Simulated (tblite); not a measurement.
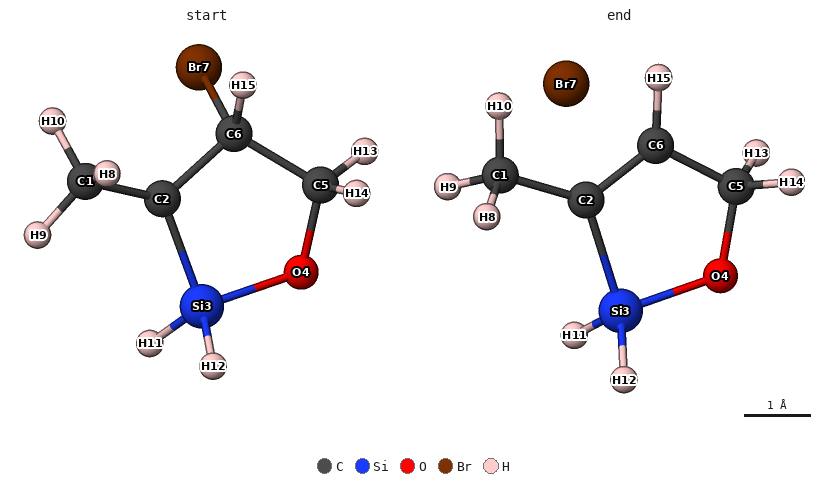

The structure of C4H8BrOSi (multiplicity 2) before (left) and after (right) a relaxation, at one scale.

The picture is a ball-and-stick view, seen at a tilt.

Method: tblite 0.8.0, GFN2-xTB geometry optimisation, gas phase. 

**Summarise the run.**

Over 134 geometry steps the energy falls by 0.530 eV. The largest move after the best rigid fit is that of H9, 1.02 Å. Largest moves by element: H 1.02 Å, Br 0.84 Å, C 0.46 Å, O 0.34 Å, Si 0.14 Å. Some distances before and after: C6–Br7 1.955 → 2.907 Å, C5–Br7 2.893 → 3.515 Å, C2–Br7 2.792 → 3.114 Å, C2–C6 1.496 → 1.349 Å. Bonds break, among them: C6–Br7 (1.95 → 2.91 Å). Among the angles between lasting bonds that change: C2–C6–H15 113.4° → 125.6°, C5–C6–H15 110.7° → 118.7°, C2–C6–C5 108.3° → 115.5°. Among other motions, torsion angles change about C1–C2 by about 45°. The run took 0.94 s on 1 thread of Arm Neoverse V2, on a shared host.
